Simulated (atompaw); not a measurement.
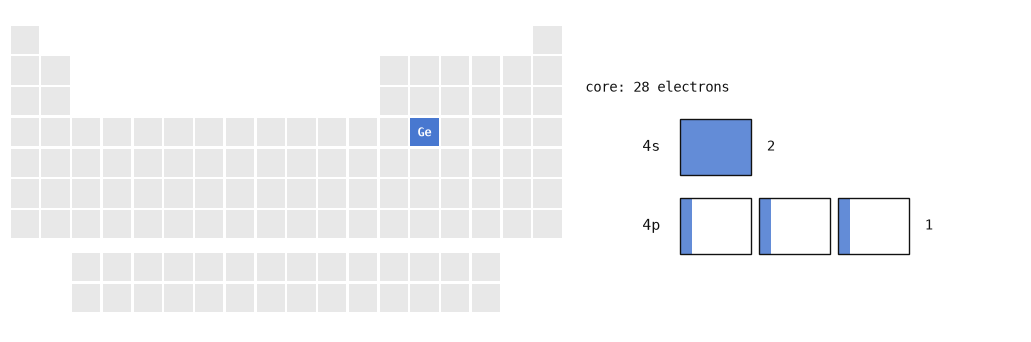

*Left, the place of germanium in the periodic table; right, the valence shells of the reference configuration: a box for each of the 2l + 1 orbitals, shaded by the share of the shell that is filled, with the electron count at the right.*

**Run report: Ge, pseudopotential generation**

Germanium (Ge, Z = 32), core [Ar] 3d10, reference valence 4s2 4p1 (an ion of charge +1), valence charge 4. Level asked for: PAW (atompaw) potential, PBE, scalar-relativistic, made with atompaw 4.2.0.5.

## Input
```
Ge 32
GGA-PBE scalarrelativistic loggrid 1500 logderivrange -3 5 201
4 4 3 0 0 0
4 1 1
0 0 0
c
c
c
v
c
c
v
c
1
1.90 1.70 1.50 1.10
y
0.65
n
y
1.3
n
custom polynom2 7 10 vanderbiltortho besselshape
bessel
1.90
0.75
1.90
1.90
```

The lines that ask for output files, and the closing END, are left off the end of the input.

Hardware: 1 CPU thread, shared host.

Command:
```bash
atompaw < Ge.input > Ge.log
```

## Output
```
 Completed calculations for Ge (AE)

 Exchange-correlation type: GGA, Perdew-Burke-Ernzerhof

 Radial integration grid is logarithmic
 r0 =   2.6318935E-04 h =   8.4220592E-03   n =      1500 rmax =   8.0000000E+01

 Scalar relativistic calculation

 AEatom converged in  31 iterations
   nz     =  32.00
   delta  =       8.303592877058E-17

 All Electron Orbital energies:
  n  l      occupancy      energy
  1  0      2.0000000E+00 -8.0630123E+02
  2  0      2.0000000E+00 -1.0148932E+02
  3  0      2.0000000E+00 -1.3047247E+01
  4  0      2.0000000E+00 -1.4596086E+00
  2  1      6.0000000E+00 -8.8768652E+01
  3  1      6.0000000E+00 -9.1613994E+00
  4  1      1.0000000E+00 -8.2630483E-01
  3  2      1.0000000E+01 -2.8163792E+00

 Total energy
   Total                    :    -4197.11923603893410

 ---
 Completed calculations for Ge (SC)

 Exchange-correlation type: GGA, Perdew-Burke-Ernzerhof

 Radial integration grid is logarithmic
 r0 =   2.6318935E-04 h =   8.4220592E-03   n =      1500 rmax =   8.0000000E+01

 Scalar relativistic calculation

 SCatom converged in   1 iterations
   nz     =  32.00
   delta  =       3.490937636620E-18

 Valence Electron Orbital energies:
  n  l      occupancy      energy
   4  0      2.0000000E+00 -1.4596086E+00
   4  1      1.0000000E+00 -8.2630483E-01

 Total energy
   Total                    :    -4197.11923603873947
   Valence                  :     -163.26356040438694

 PAW parameters:
       lmax =            1
         rc =    1.9012227197117848
        irc =         1056
   rc_shape =    1.7040272649329051
    rc_vloc =    1.5017674921216764
    rc_core =    1.1089199665836385
   Vloc: truncated form - Vps(r)=A.sin(qr)/r for r<rc
   Projector type: improved polynomial pseudization + Vanderbilt ortho.
   Bessel compensation charge shape zeroed at   1.7040E+00

 Number of basis functions     4
 No.   n  nodes  l      Energy         Cp coeff         Occ
  1    4    3    0   -0.1459609E+01  0.9583472E+00  0.2000000E+01
  2  999    4    0    0.6500000E+00 -0.8188502E-01  0.0000000E+00
  3    4    2    1   -0.8263048E+00  0.5544775E+03  0.1000000E+01
  4  999    3    1    0.1300000E+01  0.4295802E+02  0.0000000E+00

 Eigenvalues of overlap operator (in the basis of projectors):
    1       -1.60226006E+02
    2        1.87427452E-01
    3        1.49297286E+00
    4        2.78622861E+02

The overlap operator has at least one negative eigenvalue!
It might be not positive definite...
Program is stopping.
This probably means that your projectors are too similar
or that your PAW basis is incomplete.
Advice: try to change your input parameters (f.i. : reference energies).
```

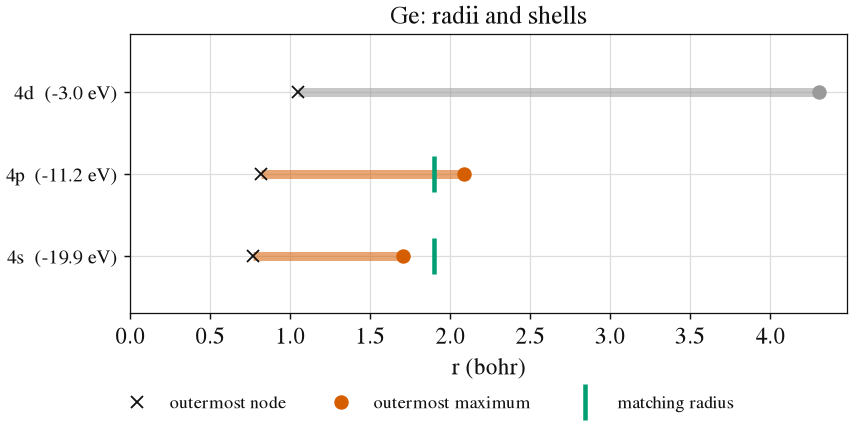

*Outer shells of the all-electron reference atom: each bar runs from the outermost node (or the nucleus) to the outermost maximum of u(r); the tick is the radius chosen for the pseudo-wave. Shells without a tick have no pseudo-wave of their own. Levels, nodes and maxima are from ld1.x, scalar-relativistic.*

- Radii against the shells: 4s: 1.90 bohr, outside the maximum; 4p: 1.90 bohr, between node and maximum.

## What the run reported

```tsv
quantity	value
outcome	ended with an error
wall time	5.8 s
```

## What went wrong

The generator stopped with the message “atompaw: The overlap operator has at least one negative eigenvalue!”. In words: the overlap operator built from these waves and projectors is not positive definite.
